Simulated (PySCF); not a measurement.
**H3O4Ta (Ta(O)(OH)3): density, localisation and related maps**

The calculation's input:

```
mol = gto.M(atom='''
Ta    -0.34000     0.00000     0.17427
O      0.55613     0.00000     1.67019
O      0.15057     1.57886    -0.81367
H      0.80146     2.26648    -0.59520
O     -2.22610     0.00000     0.56926
H     -2.69500     0.00000     1.41988
O      0.15057    -1.57886    -0.81367
H      0.80146    -2.26648    -0.59520''',
    basis={'Ta': 'def2-SVP', 'O': 'def2-SVP', 'H': 'def2-SVP'},
    ecp={'Ta': 'def2-SVP'},
    charge=0, spin=0)
mf = dft.RKS(mol, xc='PBE')
mf.grids.atom_grid = (75, 302)  # f atoms: at least (60, 302), unpruned
mf = mf.density_fit()  # Ta def2-universal-JKFIT, O def2-universal-JKFIT, H def2-universal-JKFIT
mf.conv_tol = 1e-09; mf.max_cycle = 55
mf.kernel(dm0)
```

Launched as:

```sh
OMP_NUM_THREADS=2 python run.py
```

Core potentials replace the inner electrons of Ta.

Level of theory: PySCF, RKS PBE, Ta def2-SVP with ECP60, O def2-SVP, H def2-SVP; non-relativistic Hamiltonian with scalar-relativistic core potentials where named; density fitting.

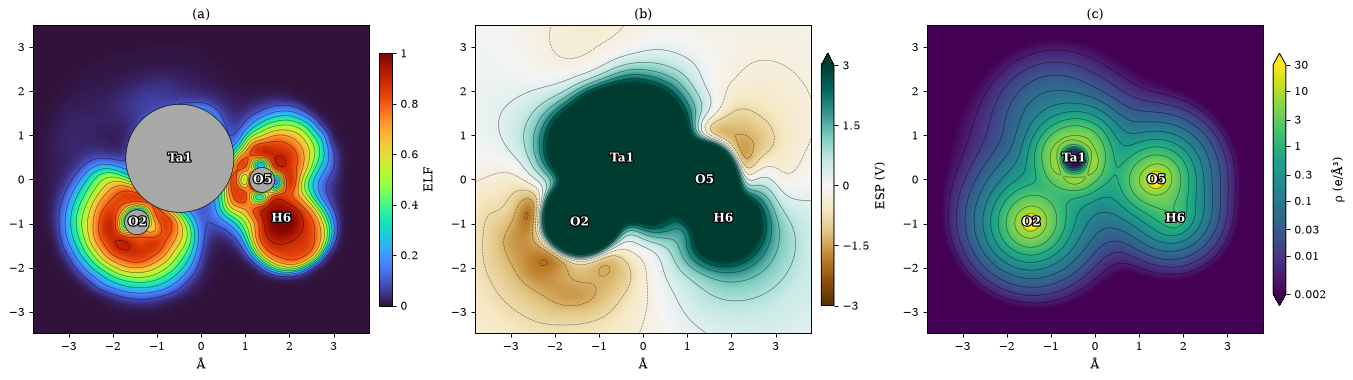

Figure 1. (a) electron localisation function; (b) molecular electrostatic potential; (c) electron density on the plane of atoms O2, Ta1 and O5. Grey discs cover the atomic cores in the ELF map.

### What does the map show?

The section cuts through Ta, O and H sites. Ta–O (1.74 Å): the density is about 1.6 e/Å³ at the midpoint; the ELF peaks at about 0.80 in the valence shell of O, 0.5 Å from its nucleus, and drops to about 0.35 between the two atoms. O–H (0.97 Å): the density is about 3.6 e/Å³ at the midpoint; the ELF climbs to about 1 towards the hydrogen, as it does in any bond to H (an ordinary covalent bond to hydrogen). Ta–O (1.93 Å): ρ is about 0.95 e/Å³ halfway; the ELF peaks at about 0.80 in the valence shell of O, 0.6 Å from its nucleus, and drops to about 0.20 between the two atoms. In this plane, outside the dense part of the molecule, the potential is most negative (−1.9 V) near O2.

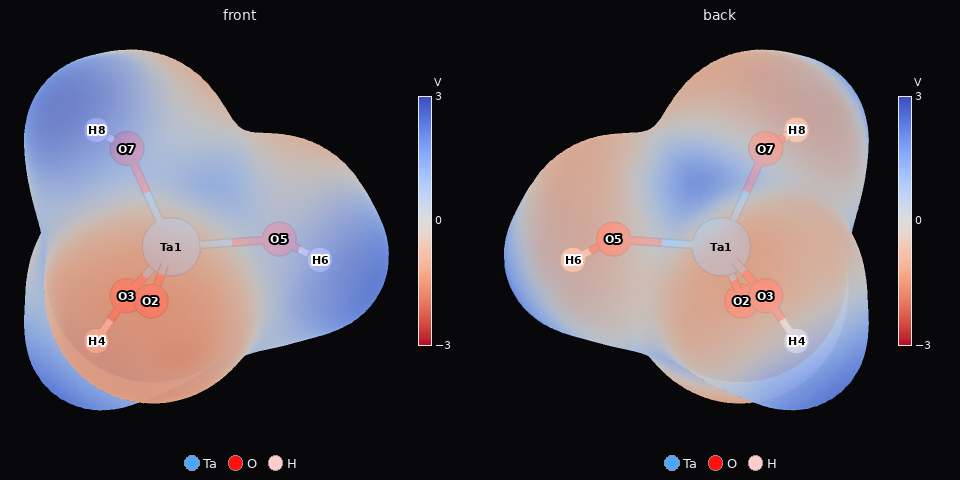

Figure 2. The electrostatic potential painted on the density surface at 0.001 e/bohr³, seen from the front and from behind; red is negative and blue positive.

### Which sites attract a positive test charge, and which a negative one?

A positive charge is drawn to the negative regions and a negative charge to the positive ones. The most negative region (about −1.5 V) lies over O2, the most positive (about +2.1 V) over H4, H6 and H8. O2 is a likely acceptor of a hydrogen bond.

### What dipole moment does the calculation give?

Its dipole moment is 0.12 D.

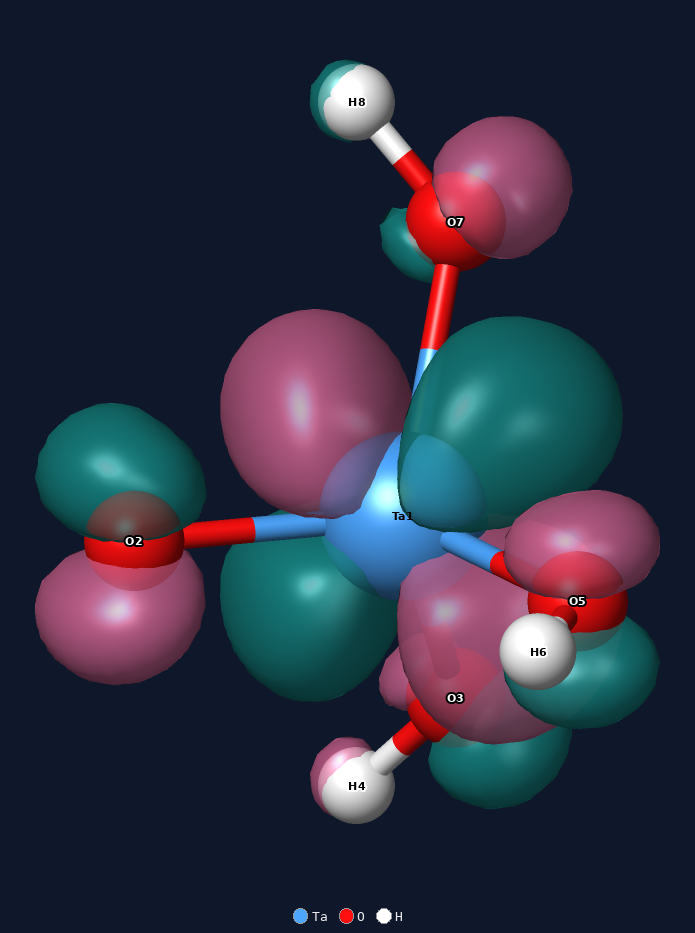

Figure 3. The LUMO at ±0.15 Å⁻³ᐟ² (teal and pink are the two phases), seen at an oblique angle.

### What is the character of this orbital?

Its weight (Hirshfeld) is mainly on Ta1 (about 65 %), O2 (about 10 %), O5 (about 10 %), O3 (about 5 %) and O7 (about 5 %). Its energy is −1.03 eV.

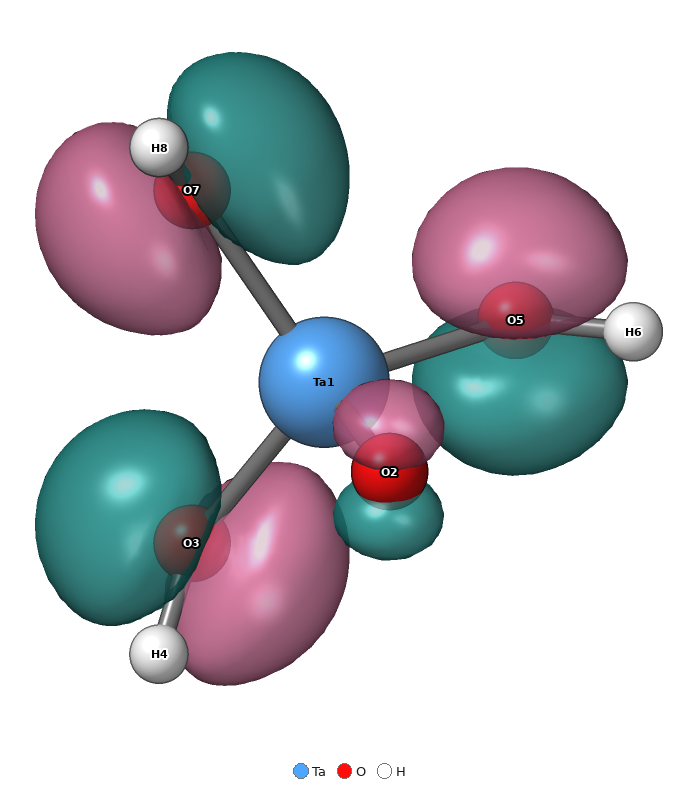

Figure 4. The HOMO at ±0.1 Å⁻³ᐟ² (teal and pink are the two phases), seen at a tilt.

### Where does this orbital lie, and at what energy?

It lies mainly on O3 (about 30 %), O7 (about 30 %) and O5 (about 25 %); largely a combination of lone pairs on O3, O7 and O5. Its energy is −7.44 eV.

Cost: the PySCF run behind this (8 atoms in its input) took 28 s of wall time on 2 threads of Intel Xeon Platinum 8259CL (Skylake/Cascade Lake). The host was shared with other jobs, which can slow a run.
